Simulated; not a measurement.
Single-point calculation, with input and output: Ga₃₂N₃₁I (part 1 of 2)

The run: single-point calculation of Ga₃₂N₃₁I (defect cell, 64 atoms in the cell). Method and program: DFT, HSE06, PAW, plane waves (unnamed code).

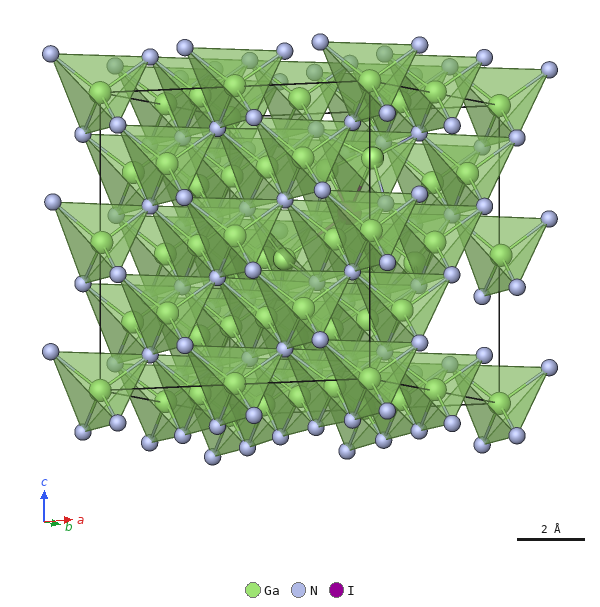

Figure 1. The structure (polyhedral view of the cell of the calculation, seen at an oblique angle; polyhedra are completed across the faces of the cell).

**Input file**
```yaml
crystal:
  lattice:
    - [8.996242, 0.000000, 0.000000]
    - [0.000000, 8.996242, 0.000000]
    - [0.000000, 0.000000, 8.996242]
  atoms:
    - { symbol: Ga, position: [0.000140, 0.000088, 0.999809] }
    - { symbol: Ga, position: [0.004119, 0.004080, 0.497172] }
    - { symbol: Ga, position: [0.004070, 0.497417, 0.003788] }
    - { symbol: Ga, position: [0.001406, 0.499542, 0.499296] }
    - { symbol: Ga, position: [0.497469, 0.004034, 0.003795] }
    - { symbol: Ga, position: [0.499576, 0.001346, 0.499290] }
    - { symbol: Ga, position: [0.499580, 0.499536, 0.001150] }
    - { symbol: Ga, position: [0.461548, 0.461504, 0.461334] }
    - { symbol: Ga, position: [0.250495, 0.250456, 0.999807] }
    - { symbol: Ga, position: [0.245859, 0.245821, 0.497517] }
    - { symbol: Ga, position: [0.245951, 0.752292, 0.004495] }
    - { symbol: Ga, position: [0.249417, 0.751161, 0.499401] }
    - { symbol: Ga, position: [0.752347, 0.245909, 0.004487] }
    - { symbol: Ga, position: [0.751216, 0.249378, 0.499419] }
    - { symbol: Ga, position: [0.751305, 0.751252, 0.001522] }
    - { symbol: Ga, position: [0.788377, 0.788308, 0.462608] }
    - { symbol: Ga, position: [0.250536, 0.000054, 0.250218] }
    - { symbol: Ga, position: [0.245941, 0.004742, 0.752109] }
    - { symbol: Ga, position: [0.245859, 0.497711, 0.245580] }
    - { symbol: Ga, position: [0.249398, 0.499636, 0.750938] }
    - { symbol: Ga, position: [0.752397, 0.004773, 0.245623] }
    - { symbol: Ga, position: [0.751322, 0.001751, 0.751040] }
    - { symbol: Ga, position: [0.751229, 0.499635, 0.249152] }
    - { symbol: Ga, position: [0.788042, 0.463113, 0.787808] }
    - { symbol: Ga, position: [0.000101, 0.250489, 0.250227] }
    - { symbol: Ga, position: [0.004781, 0.245908, 0.752102] }
    - { symbol: Ga, position: [0.004831, 0.752335, 0.245625] }
    - { symbol: Ga, position: [0.001798, 0.751266, 0.751032] }
    - { symbol: Ga, position: [0.497758, 0.245822, 0.245578] }
    - { symbol: Ga, position: [0.499685, 0.249350, 0.750945] }
    - { symbol: Ga, position: [0.499678, 0.751178, 0.249144] }
    - { symbol: Ga, position: [0.463142, 0.787980, 0.787824] }
    - { symbol: N, position: [0.125219, 0.125174, 0.124957] }
    - { symbol: N, position: [0.124824, 0.124777, 0.624413] }
    - { symbol: N, position: [0.124828, 0.624608, 0.124533] }
    - { symbol: N, position: [0.125348, 0.625257, 0.625019] }
    - { symbol: N, position: [0.624665, 0.124780, 0.124545] }
    - { symbol: N, position: [0.625294, 0.125280, 0.625015] }
    - { symbol: N, position: [0.625298, 0.625252, 0.125114] }
    - { symbol: N, position: [0.374766, 0.374720, 0.124013] }
    - { symbol: N, position: [0.368362, 0.368307, 0.626995] }
    - { symbol: N, position: [0.374420, 0.875408, 0.125682] }
    - { symbol: N, position: [0.368917, 0.881986, 0.623290] }
    - { symbol: N, position: [0.875449, 0.374366, 0.125691] }
    - { symbol: N, position: [0.882040, 0.368883, 0.623282] }
    - { symbol: N, position: [0.876038, 0.875983, 0.124680] }
    - { symbol: N, position: [0.881559, 0.881519, 0.627353] }
    - { symbol: N, position: [0.374782, 0.124271, 0.374511] }
    - { symbol: N, position: [0.374412, 0.125934, 0.875193] }
    - { symbol: N, position: [0.368350, 0.627187, 0.368050] }
    - { symbol: N, position: [0.368928, 0.623476, 0.881730] }
    - { symbol: N, position: [0.875462, 0.125963, 0.374125] }
    - { symbol: N, position: [0.876011, 0.124958, 0.875741] }
    - { symbol: N, position: [0.882031, 0.623511, 0.368627] }
    - { symbol: N, position: [0.881564, 0.627583, 0.881270] }
    - { symbol: N, position: [0.124314, 0.374736, 0.374510] }
    - { symbol: N, position: [0.125983, 0.374367, 0.875188] }
    - { symbol: N, position: [0.126008, 0.875429, 0.374124] }
    - { symbol: N, position: [0.125009, 0.875957, 0.875738] }
    - { symbol: N, position: [0.627232, 0.368305, 0.368060] }
    - { symbol: N, position: [0.623526, 0.368888, 0.881731] }
    - { symbol: N, position: [0.623565, 0.881978, 0.368632] }
    - { symbol: N, position: [0.627621, 0.881515, 0.881264] }
    - { symbol: I, position: [0.624290, 0.624269, 0.623634] }
  symmetry: { detect: false }
kpoints:
  mp_grid: { grid: [1, 1, 1], shift: [0.25, 0.25, 0.25] }
hamiltonian:
  xc: hse06
scf:
  occupations: { method: fermi_dirac, width: 0.01 }
output:
  forces: true
  eigenvalues: true
  populations: true
  eigenstates: { kpoints: [[0.25, 0.25, 0.25]], e_range: [-6.0, 6.0], localisation: true }
```

Run on 8 threads of Arm Neoverse-V2, 16 GiB of memory available, shared host.

Launch command:
```bash
dft run in.yaml --threads 8 --pin off --max-ram 15200MiB --runs-dir r --events-out ev --progress --plain
```

**What the program printed**
```
Pseudopotentials: kind: paw
Functional definition: HSE06
  parameter a = 0.25
  parameter omega = 0.11/bohr
  exchange = pbe_x - a*pbe_x_sr(omega) + a*exact_x_sr(omega)
  correlation = pbe_c
Crystal: 64 atoms, lattice volume = 728.087 Å³
Basis set: ecut = 420 eV, 14147 PW (Γ), exchange–correlation on 128×128×128 points (8 copies of the dense FFT grid, shifted against one another)
Bands: 358, of which v1, the nominal top of the filled ones, is band 294 counted from 1 (293 counted from 0)
Symmetry: 1 space group operations
k-points: 1
Non-local potential: Ga, projectors of the file, l = 0: 2, l = 1: 2, l = 2: 3, l = 3: 1
Non-local potential: N, projectors of the file, l = 0: 2, l = 1: 2, l = 2: 1
Non-local potential: I, projectors of the file, l = 0: 2, l = 1: 2, l = 2: 2, l = 3: 2
PAW form: soft (Blöchl's): semilocal exchange-correlation on the pseudo side does not see the compensation charge
PAW frozen core: Ga, regenerated for the run's functional, and the local potential with it (the file was generated under x = pbe(κ = 0.804, μ = 0.2195149727645171), c = pbe(β = 0.06672455060314922))
PAW frozen core: N, regenerated for the run's functional, and the local potential with it (the file was generated under x = pbe(κ = 0.804, μ = 0.2195149727645171), c = pbe(β = 0.06672455060314922))
PAW frozen core: I, regenerated for the run's functional, and the local potential with it (the file was generated under x = pbe(κ = 0.804, μ = 0.2195149727645171), c = pbe(β = 0.06672455060314922))
PAW one-centre angular grid: Ga, 590 points (default); XC on 64 Gauss nodes
PAW one-centre angular grid: N, 110 points (default); XC on 64 Gauss nodes
PAW one-centre angular grid: I, 590 points (default); XC on 96 Gauss nodes
Initial density: superposition of atomic densities (neutral atoms: chi_scale 0, normalization atom), corrected by the library's trained network
Initial wavefunctions: pseudopotential atomic-orbital guess
Functional: x = pbe(κ = 0.804, μ = 0.2195149727645171), c = pbe(β = 0.06672455060314922), warm-up for x = pbe(κ = 0.804, μ = 0.2195149727645171) + 0.25 (exact − pbe) at short range (hse, ω = 0.20786987370883472 Å⁻¹), c = pbe(β = 0.06672455060314922); HSE06 as pw.x's `hse` composes it (authors' and Libxc's form: `xc: wpbeh`)
SCF iter   1: F=—  HF=-140493.143277 eV  |F-HF|=—  |Δ(HF+E_count)|=         —  Δρ=4.45e-3  dr2=3.58e-1  ethr=1.77e-3  ⟨swp⟩=20.0  Hψ=1626  notcnv=1
preconditioner: auto → none  [insulator: Δε(μ)=1.023 eV  Ē_g=16.558 eV  σ=0.010 eV  W_gap=1.00  n_scr=250 (ndim 8)  ℏωp=33.1 eV  f_vac=0.000  D(μ)=0.00/eV (n_scr^D=0)]
iter 2 solved again at ethr=3.82e-6 eV; its pass at ethr=6.10e-5 eV (dr2=2.25e-2 eV) is discarded
SCF iter   2: F=—  HF=-140493.053244 eV  |F-HF|=—  |Δ(HF+E_count)|=   9.00e-2  Δρ=1.77e-3  dr2=2.24e-2  ethr=3.82e-6  ⟨swp⟩=9.0  Hψ=1990  notcnv=0  defer=5
SCF iter   3: F=—  HF=-140493.051642 eV  |F-HF|=—  |Δ(HF+E_count)|=   1.60e-3  Δρ=7.35e-4  dr2=3.69e-3  ethr=3.81e-6  ⟨swp⟩=7.0  Hψ=950  notcnv=0  defer=3
SCF iter   4: F=—  HF=-140493.051696 eV  |F-HF|=—  |Δ(HF+E_count)|=   5.43e-5  Δρ=2.71e-4  dr2=5.08e-4  ethr=6.28e-7  ⟨swp⟩=7.0  Hψ=911  notcnv=0  defer=2
SCF iter   5: F=-140493.051713 eV  HF=-140493.051745 eV  |F-HF|=3.21e-5  |Δ(HF+E_count)|=   4.87e-5  Δρ=6.74e-5  dr2=4.86e-5  ethr=8.64e-8  ⟨swp⟩=5.0  Hψ=766  notcnv=0  defer=2
SCF 1 stopped early in 5 iterations: F = -140493.051713 eV  dr2 = 4.86e-5
  greatest PAW one-centre occupation: 0.999 electrons in one spin orbital (limit 2), on the I atom at site 63 (counted from 0), in its partial waves of l = 2
Initial density: handed on by an earlier stage of this run
Initial wavefunctions: those handed on with the density
Functional: x = pbe(κ = 0.804, μ = 0.2195149727645171) + 0.25 (exact − pbe) at short range (hse, ω = 0.20786987370883472 Å⁻¹), c = pbe(β = 0.06672455060314922); HSE06 as pw.x's `hse` composes it (authors' and Libxc's form: `xc: wpbeh`)
Exchange kernel: α = 0.2500, screened, ω = 0.2079 Å⁻¹, Wigner–Seitz truncation, v(0) = 849.7016 eV·Å³, q-mesh 1×1×1, nearest image of the exchange supercell L = 9.00 Å, pair-density grid 45×45×45, without the augmentation charges, whose exchange is taken in its separable form (sized by the pseudopotential files, 64×64×64 at the most), smooth part of the exchange summed in real space on grids 48×60
Frozen-core exchange: fock
SCF iter   1: F=—  HF=-140513.622171 eV  |F-HF|=—  |Δ(HF+E_count)|=         —  Δρ=1.76e-2  dr2=9.10e-1  ethr=8.26e-8  ⟨swp⟩=14.0  Hψ=2209  notcnv=0
preconditioner: auto → none  [insulator: Δε(μ)=1.239 eV  Ē_g=19.624 eV  σ=0.010 eV  W_gap=1.00  n_scr=250 (ndim 8)  ℏωp=33.1 eV  f_vac=0.000  D(μ)=0.00/eV (n_scr^D=0)]
SCF iter   2: F=—  HF=-140513.167079 eV  |F-HF|=—  |Δ(HF+E_count)|=   4.55e-1  Δρ=4.13e-3  dr2=9.05e-2  ethr=8.26e-8  ⟨swp⟩=5.0  Hψ=1713  notcnv=0
SCF iter   3: F=—  HF=-140513.412275 eV  |F-HF|=—  |Δ(HF+E_count)|=   2.45e-1  Δρ=4.33e-3  dr2=5.04e-2  ethr=8.26e-8  ⟨swp⟩=5.0  Hψ=1636  notcnv=0
SCF iter   4: F=—  HF=-140513.404258 eV  |F-HF|=—  |Δ(HF+E_count)|=   8.02e-3  Δρ=1.51e-3  dr2=8.73e-3  ethr=8.26e-8  ⟨swp⟩=4.0  Hψ=1338  notcnv=0
SCF iter   5: F=—  HF=-140513.405356 eV  |F-HF|=—  |Δ(HF+E_count)|=   1.10e-3  Δρ=5.91e-4  dr2=1.02e-2  ethr=8.26e-8  ⟨swp⟩=4.0  Hψ=1224  notcnv=0
SCF iter   6: F=—  HF=-140513.403967 eV  |F-HF|=—  |Δ(HF+E_count)|=   1.39e-3  Δρ=1.44e-4  dr2=9.51e-4  ethr=8.26e-8  ⟨swp⟩=4.0  Hψ=1127  notcnv=0
SCF iter   7: F=—  HF=-140513.409088 eV  |F-HF|=—  |Δ(HF+E_count)|=   5.12e-3  Δρ=2.94e-4  dr2=2.85e-4  ethr=8.26e-8  ⟨swp⟩=5.0  Hψ=1295  notcnv=0
SCF iter   8: F=-140513.408892 eV  HF=-140513.408899 eV  |F-HF|=6.32e-6  |Δ(HF+E_count)|=   1.90e-4  Δρ=5.56e-5  dr2=1.92e-5  ethr=4.71e-8  ⟨swp⟩=4.0  Hψ=860  notcnv=0
SCF 2 stopped early in 8 iterations: F = -140513.408892 eV  dr2 = 1.92e-5
  Residual-converged pass: ⟨swp⟩=4.0  Hψ=1031  notcnv=0  max |occ|·‖R‖ = 5.7e-6 eV (tolerance 6.7e-6 eV)  dr2=1.92e-5  dr2_onsite=3.93e-6  max |Δocc| = 0.0e0
hybrid outer 1: dexx = +2.805e-1 eV, tail = 7.08e-4 eV
SCF iter   1: F=—  HF=-140513.401305 eV  |F-HF|=—  |Δ(HF+E_count)|=         —  Δρ=8.27e-5  dr2=8.37e-5  ethr=6.02e-7  ⟨swp⟩=14.0  Hψ=961  notcnv=0
preconditioner: auto → none  [insulator: Δε(μ)=1.235 eV  Ē_g=19.444 eV  σ=0.010 eV  W_gap=1.00  n_scr=250 (ndim 8)  ℏωp=33.1 eV  f_vac=0.000  D(μ)=0.00/eV (n_scr^D=0)]
SCF iter   2: F=—  HF=-140513.401299 eV  |F-HF|=—  |Δ(HF+E_count)|=   5.83e-6  Δρ=2.48e-5  dr2=5.85e-6  ethr=1.19e-8  ⟨swp⟩=4.0  Hψ=970  notcnv=0
SCF iter   3: F=—  HF=-140513.401317 eV  |F-HF|=—  |Δ(HF+E_count)|=   1.73e-5  Δρ=1.91e-5  dr2=2.75e-6  ethr=4.53e-10  ⟨swp⟩=6.0  Hψ=1119  notcnv=0  defer=1
SCF iter   4: F=—  HF=-140513.401316 eV  |F-HF|=—  |Δ(HF+E_count)|=   3.52e-7  Δρ=6.85e-6  dr2=1.02e-6  ethr=4.25e-10  ⟨swp⟩=3.0  Hψ=775  notcnv=0
SCF iter   5: F=—  HF=-140513.401316 eV  |F-HF|=—  |Δ(HF+E_count)|=   1.85e-7  Δρ=3.01e-6  dr2=1.09e-7  ethr=1.31e-10  ⟨swp⟩=3.0  Hψ=716  notcnv=0
SCF iter   6: F=-140513.401316 eV  HF=-140513.401316 eV  |F-HF|=4.97e-8  |Δ(HF+E_count)|=   3.09e-7  Δρ=2.50e-6  dr2=6.34e-8  ethr=1.14e-11  ⟨swp⟩=8.0  Hψ=1167  notcnv=0  defer=8
SCF 3 converged in 6 iterations: F = -140513.401316 eV  dr2 = 6.34e-8
  Residual-converged pass: ⟨swp⟩=3.0  Hψ=656  notcnv=0  max |occ|·‖R‖ = 2.4e-6 eV (tolerance 2.5e-6 eV)  dr2=6.36e-8  dr2_onsite=5.06e-9  max |Δocc| = 0.0e0
```

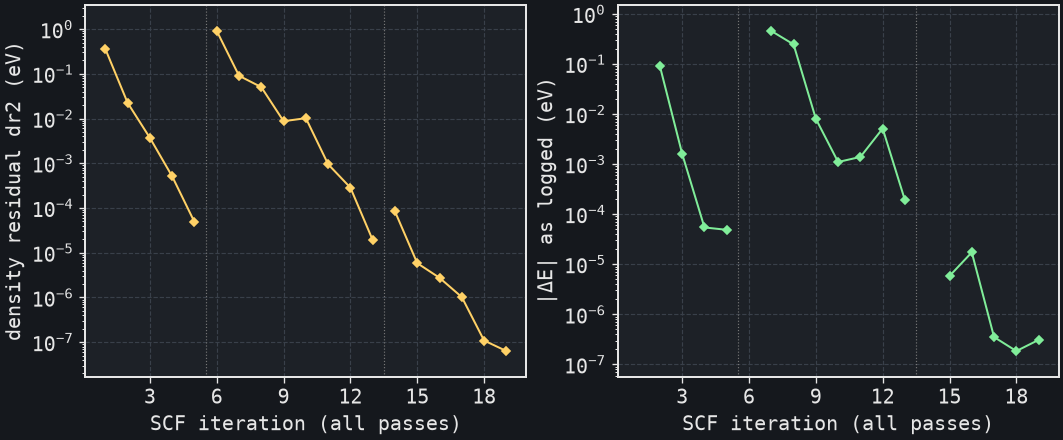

Figure 2. Convergence of the self-consistent field: density residual dr2 and size of the energy change against the SCF iteration. The run starts with a semilocal functional; after that each stretch between dotted lines is one SCF of the hybrid functional between two exact rebuilds of the exchange operator by the outer loop. Early passes are stopped at a loose threshold. The passes take 5, 8 and 6 iterations.
